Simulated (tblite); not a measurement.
# Geometry relaxation of C4H14NPSi (part 3 of 3)

C4H14NPSi; GFN2-xTB geometry optimisation, gas phase (tblite 0.8.0). It belongs to a series of runs on one base structure; here: H on N replaced by nPr.

Geometry of the input (Å):
```
C  -3.0403  0.8005  0.0889
C  -2.0575  -0.3557  0.2261
C  -0.7198  0.1985  -0.2098
N  0.3783  -0.6703  -0.1918
C  0.7258  -0.9884  1.1855
Si 1.8339  -0.1017  -1.0382
P  3.4392  0.2220  0.4381
H  -3.9401  0.6196  0.7229
H  -2.5298  1.7246  0.4198
H  -3.2457  0.8692  -0.9793
H  -2.0597  -0.6743  1.2963
H  -2.4094  -1.2028  -0.4056
H  -0.5167  1.0350  0.5351
H  -0.8890  0.6723  -1.2146
H  1.4180  -0.1859  1.5345
H  1.3352  -1.9363  1.1594
H  -0.1617  -1.0952  1.7973
H  1.6242  1.1513  -1.7462
H  2.2962  -1.0908  -2.0364
H  4.6256  -0.5815  0.1569
H  3.8843  1.6068  0.4155
```

**Trajectory as extended XYZ, continued**
```
21
Properties=species:S:1:pos:R:3:forces:R:3 step=137 energy=-623.10501
C    -3.0585    0.4978   -0.3072   -0.0090  -0.0030  -0.0010
C    -1.7388   -0.2268   -0.0800    0.0020   0.0050   0.0000
C    -0.6410    0.7290    0.3916    0.0040   0.0050   0.0060
N     0.6603    0.1130    0.5077   -0.0080   0.0000  -0.0160
C     0.8650   -0.6182    1.7354    0.0020   0.0210  -0.0220
Si    1.5800   -0.1879   -0.9085    0.0030  -0.0130  -0.0010
P     3.6496   -0.7048   -0.2259   -0.0070  -0.0120   0.0040
H    -3.8090   -0.1918   -0.6854   -0.0150  -0.0030   0.0080
H    -3.4255    0.9292    0.6216    0.0130   0.0040  -0.0010
H    -2.9338    1.2993   -1.0317    0.0060   0.0010  -0.0020
H    -1.8827   -1.0177    0.6573    0.0140  -0.0170   0.0230
H    -1.4044   -0.6923   -1.0084   -0.0120  -0.0040  -0.0260
H    -0.9135    1.1550    1.3628   -0.0110   0.0060   0.0100
H    -0.5616    1.5485   -0.3269    0.0010  -0.0090  -0.0040
H     0.7818    0.0608    2.5876   -0.0230   0.0200   0.0390
H     1.8633   -1.0533    1.7361    0.0230   0.0000   0.0040
H     0.1379   -1.4250    1.8625   -0.0160  -0.0270  -0.0010
H     1.4855    1.0490   -1.6923    0.0060   0.0000  -0.0090
H     1.1641   -1.3192   -1.7669    0.0040   0.0330   0.0000
H     4.2006   -0.4985   -1.4729    0.0180   0.0050   0.0010
H     3.9721    0.5709    0.1978    0.0050  -0.0140  -0.0120
21
Properties=species:S:1:pos:R:3:forces:R:3 step=146 energy=-623.10775
C    -3.0607    0.4920   -0.2913   -0.0100   0.0080   0.0020
C    -1.7434   -0.2392   -0.0696    0.0000   0.0180   0.0070
C    -0.6450    0.7287    0.3753    0.0200   0.0100  -0.0030
N     0.6599    0.1241    0.5037    0.0060  -0.0260  -0.0160
C     0.8552   -0.6127    1.7298   -0.0040   0.0120   0.0030
Si    1.5913   -0.1659   -0.9080   -0.0040  -0.0390  -0.0180
P     3.6513   -0.7284   -0.2319   -0.0030   0.0080   0.0150
H    -3.8201   -0.1851   -0.6738    0.0040  -0.0200   0.0100
H    -3.4222    0.9209    0.6408    0.0070   0.0090  -0.0020
H    -2.9261    1.2979   -1.0097   -0.0170  -0.0080  -0.0010
H    -1.8767   -1.0182    0.6831   -0.0050  -0.0060  -0.0120
H    -1.4215   -0.7154   -0.9974   -0.0040  -0.0110   0.0040
H    -0.9170    1.1822    1.3349   -0.0090  -0.0120   0.0020
H    -0.5703    1.5263   -0.3669    0.0060   0.0200   0.0000
H     0.7169    0.0532    2.5866   -0.0010   0.0070   0.0050
H     1.8701   -1.0092    1.7574   -0.0090   0.0110   0.0000
H     0.1553   -1.4487    1.8288    0.0130  -0.0070  -0.0140
H     1.5033    1.0747   -1.6869    0.0220   0.0160   0.0110
H     1.1758   -1.2808   -1.7879   -0.0110   0.0200   0.0080
H     4.2113   -0.5117   -1.4731    0.0020  -0.0060  -0.0060
H     4.0038    0.5323    0.2103   -0.0050  -0.0030   0.0040
21
Properties=species:S:1:pos:R:3:forces:R:3 step=155 energy=-623.11096
C    -3.0737    0.4842   -0.2611   -0.0100   0.0150  -0.0120
C    -1.7533   -0.2475   -0.0602    0.0010   0.0120   0.0140
C    -0.6429    0.7263    0.3387    0.0140   0.0170   0.0190
N     0.6590    0.1209    0.4776    0.0130  -0.0080   0.0150
C     0.8478   -0.6047    1.7106   -0.0030  -0.0140   0.0080
Si    1.6126   -0.1453   -0.9230   -0.0050  -0.0310   0.0250
P     3.6459   -0.7579   -0.2092   -0.0180   0.0040  -0.0050
H    -3.8406   -0.1993   -0.6161   -0.0130  -0.0040   0.0140
H    -3.4131    0.9304    0.6716    0.0130  -0.0180  -0.0040
H    -2.9553    1.2803   -0.9930   -0.0130  -0.0170  -0.0180
H    -1.8707   -1.0070    0.7149   -0.0040  -0.0070  -0.0120
H    -1.4597   -0.7506   -0.9833    0.0060   0.0130  -0.0010
H    -0.9072    1.2056    1.2884   -0.0040   0.0210  -0.0050
H    -0.5655    1.5019   -0.4265   -0.0300   0.0070   0.0080
H     0.6561    0.0540    2.5635    0.0170   0.0040  -0.0290
H     1.8769   -0.9602    1.7674   -0.0130   0.0100   0.0040
H     0.1804   -1.4689    1.7902    0.0080  -0.0150  -0.0030
H     1.5814    1.1278   -1.6527    0.0100   0.0070  -0.0170
H     1.1761   -1.2173   -1.8436    0.0120   0.0190   0.0030
H     4.2316   -0.5548   -1.4418    0.0080   0.0110   0.0150
H     4.0054    0.4991    0.2418    0.0110  -0.0250  -0.0180
21
Properties=species:S:1:pos:R:3:forces:R:3 step=163 energy=-623.11334
C    -3.0878    0.4710   -0.2492   -0.0120  -0.0040   0.0020
C    -1.7574   -0.2478   -0.0660    0.0000   0.0100  -0.0020
C    -0.6492    0.7309    0.3289    0.0120   0.0030  -0.0010
N     0.6541    0.1261    0.4687    0.0050  -0.0060   0.0100
C     0.8493   -0.5906    1.7067   -0.0070   0.0050   0.0010
Si    1.6204   -0.1271   -0.9253    0.0210  -0.0320   0.0260
P     3.6356   -0.7995   -0.2092   -0.0130   0.0030  -0.0160
H    -3.8572   -0.2254   -0.5723   -0.0110  -0.0150   0.0080
H    -3.4070    0.9251    0.6868    0.0030   0.0090  -0.0160
H    -2.9997    1.2546   -0.9990    0.0120  -0.0120   0.0140
H    -1.8622   -1.0155    0.7026    0.0040   0.0000  -0.0010
H    -1.4685   -0.7405   -0.9963    0.0090   0.0040   0.0020
H    -0.9119    1.2187    1.2750   -0.0070  -0.0110  -0.0060
H    -0.5785    1.5020   -0.4414    0.0060   0.0070   0.0020
H     0.6438    0.0736    2.5513    0.0010  -0.0070   0.0000
H     1.8850   -0.9257    1.7730   -0.0200   0.0030  -0.0130
H     0.1983   -1.4674    1.7911    0.0110   0.0150  -0.0100
H     1.6486    1.1618   -1.6257   -0.0200   0.0240  -0.0250
H     1.1727   -1.1660   -1.8790    0.0110   0.0280   0.0190
H     4.2320   -0.5779   -1.4327    0.0090  -0.0160  -0.0030
H     4.0309    0.4366    0.2664   -0.0150  -0.0100   0.0070
21
Properties=species:S:1:pos:R:3:forces:R:3 step=172 energy=-623.11484
C    -3.0959    0.4477   -0.2407    0.0000   0.0070  -0.0010
C    -1.7525   -0.2517   -0.0778    0.0000   0.0060  -0.0050
C    -0.6542    0.7365    0.3222    0.0000   0.0020  -0.0010
N     0.6536    0.1423    0.4631   -0.0030   0.0000   0.0050
C     0.8580   -0.5605    1.7069   -0.0030   0.0010   0.0020
Si    1.6238   -0.0979   -0.9299    0.0010  -0.0280  -0.0020
P     3.6067   -0.8595   -0.2194    0.0000   0.0080   0.0030
H    -3.8608   -0.2601   -0.5509    0.0040   0.0010   0.0050
H    -3.4076    0.9015    0.6976    0.0030  -0.0070   0.0070
H    -3.0281    1.2325   -0.9908    0.0030  -0.0090  -0.0110
H    -1.8401   -1.0331    0.6791    0.0130   0.0050   0.0070
H    -1.4629   -0.7249   -1.0175    0.0020  -0.0110  -0.0060
H    -0.9240    1.2165    1.2698   -0.0060   0.0070   0.0010
H    -0.5880    1.5110   -0.4452   -0.0040   0.0070   0.0060
H     0.6656    0.1135    2.5467   -0.0010   0.0010   0.0020
H     1.8920   -0.9004    1.7649   -0.0010  -0.0070  -0.0010
H     0.2042   -1.4328    1.8088   -0.0020   0.0050  -0.0140
H     1.6862    1.2033   -1.6081   -0.0060   0.0200  -0.0010
H     1.1529   -1.0971   -1.9119    0.0000   0.0030   0.0070
H     4.2338   -0.6148   -1.4231   -0.0050  -0.0030  -0.0030
H     4.0285    0.3451    0.3104    0.0030  -0.0070   0.0010
21
Properties=species:S:1:pos:R:3:forces:R:3 step=180 energy=-623.11525
C    -3.0950    0.4436   -0.2417   -0.0020   0.0030   0.0010
C    -1.7483   -0.2497   -0.0811   -0.0030   0.0010  -0.0020
C    -0.6543    0.7413    0.3229    0.0010   0.0070   0.0010
N     0.6544    0.1494    0.4660    0.0040   0.0050   0.0020
C     0.8564   -0.5579    1.7073    0.0000  -0.0120  -0.0020
Si    1.6229   -0.0936   -0.9278    0.0020  -0.0190  -0.0030
P     3.6040   -0.8653   -0.2233   -0.0080  -0.0030   0.0050
H    -3.8599   -0.2683   -0.5421    0.0070  -0.0080   0.0020
H    -3.4030    0.9016    0.6957    0.0030   0.0040   0.0000
H    -3.0340    1.2219   -0.9992    0.0030  -0.0030   0.0040
H    -1.8291   -1.0318    0.6756   -0.0050  -0.0050   0.0040
H    -1.4587   -0.7208   -1.0218    0.0120  -0.0060  -0.0030
H    -0.9283    1.2175    1.2711   -0.0030   0.0060   0.0070
H    -0.5882    1.5193   -0.4406   -0.0020   0.0050  -0.0060
H     0.6626    0.1125    2.5498   -0.0010  -0.0050  -0.0020
H     1.8899   -0.8998    1.7653   -0.0010   0.0040   0.0000
H     0.2031   -1.4310    1.8022   -0.0100   0.0030   0.0020
H     1.6811    1.2111   -1.6008    0.0020   0.0020  -0.0070
H     1.1517   -1.0956   -1.9074   -0.0020   0.0150   0.0030
H     4.2289   -0.6204   -1.4279   -0.0010   0.0020  -0.0030
H     4.0349    0.3330    0.3119    0.0040   0.0050  -0.0010
21
Properties=species:S:1:pos:R:3:forces:R:3 step=189 energy=-623.11560
C    -3.0929    0.4375   -0.2388    0.0000   0.0000   0.0010
C    -1.7425   -0.2475   -0.0762    0.0010   0.0000   0.0000
C    -0.6528    0.7505    0.3210    0.0040   0.0010   0.0020
N     0.6566    0.1608    0.4666    0.0040   0.0000   0.0020
C     0.8502   -0.5596    1.7021   -0.0020  -0.0050   0.0030
Si    1.6234   -0.0871   -0.9278    0.0030  -0.0090   0.0020
P     3.5982   -0.8720   -0.2217   -0.0030  -0.0050   0.0020
H    -3.8541   -0.2824   -0.5288   -0.0020  -0.0010  -0.0030
H    -3.3988    0.9027    0.6957   -0.0020   0.0020   0.0010
H    -3.0393    1.2095   -1.0032    0.0020  -0.0050  -0.0020
H    -1.8196   -1.0253    0.6855   -0.0040  -0.0010   0.0020
H    -1.4487   -0.7232   -1.0134   -0.0040  -0.0030  -0.0040
H    -0.9275    1.2323    1.2664    0.0000   0.0020   0.0040
H    -0.5884    1.5235   -0.4477   -0.0010   0.0020  -0.0010
H     0.6451    0.1009    2.5496    0.0030   0.0020   0.0000
H     1.8850   -0.8969    1.7659   -0.0090   0.0010   0.0020
H     0.1988   -1.4359    1.7826    0.0040   0.0020  -0.0020
H     1.6920    1.2183   -1.5978   -0.0010   0.0070  -0.0060
H     1.1459   -1.0816   -1.9112   -0.0010   0.0060   0.0000
H     4.2237   -0.6318   -1.4269    0.0020   0.0010  -0.0030
H     4.0369    0.3241    0.3122    0.0040   0.0040  -0.0010
```

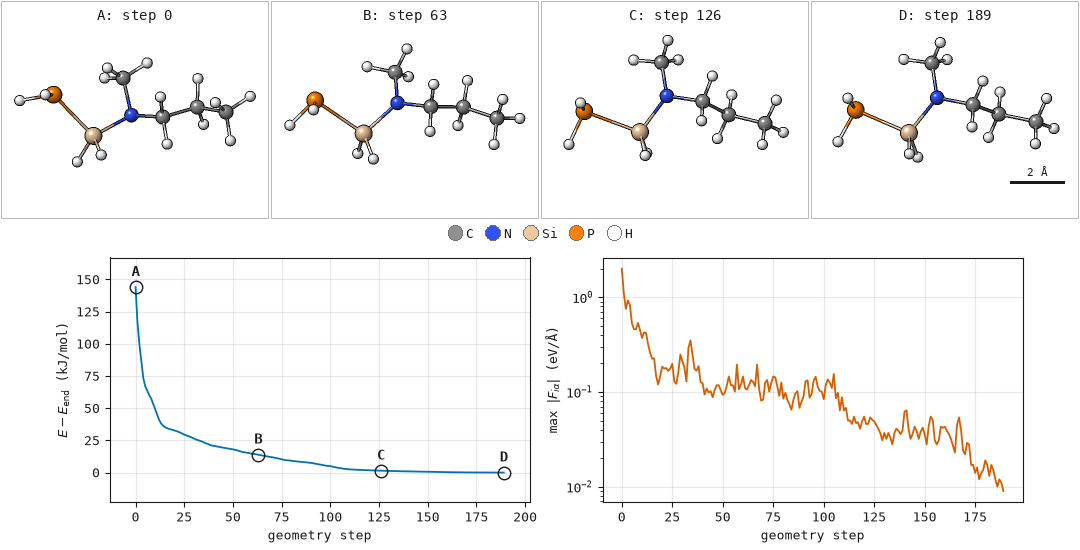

Figure 1. Frames of the relaxation (ball-and-stick view, seen at a tilt) above the curves, on which the letters mark them (steps are counted from 0).

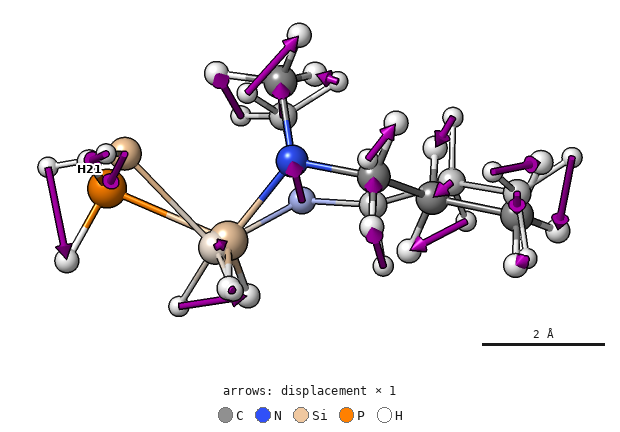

Figure 2. Start (faint) and end (solid) with the displacements as pink arrows, at true length (ball-and-stick view, seen at a tilt). The two geometries are laid on each other by the best rigid fit. The energy falls by 144.0 kJ/mol in 189 geometry steps. Largest force component: 2 eV/Å at the start, 0.009 eV/Å at the end. The largest move after the best rigid fit is that of H20, 1.59 Å. Largest moves by element: H 1.59 Å, P 1.27 Å, N 1.11 Å, C 0.81 Å, Si 0.26 Å. Among the contacts that change: P7–H20 1.460 → 1.379 Å, P7–H21 1.455 → 1.381 Å, N4–Si6 1.777 → 1.715 Å, C3–N4 1.400 → 1.443 Å. Among the angles that change: Si6–P7–H20 112.4° → 93.6°, Si6–P7–H21 110.6° → 95.6°, C5–N4–Si6 109.0° → 123.3°. (Atoms are counted from 1 in the order of the input.)

**Summary**

```tsv
quantity	value
outcome	converged
total energy	−623.1156 eV
hardware	1 CPU thread, shared host
wall time	1.4 s
peak memory	0.18 GiB
```

Hardware used: one thread of Arm Neoverse V2. The machine was shared with other jobs.
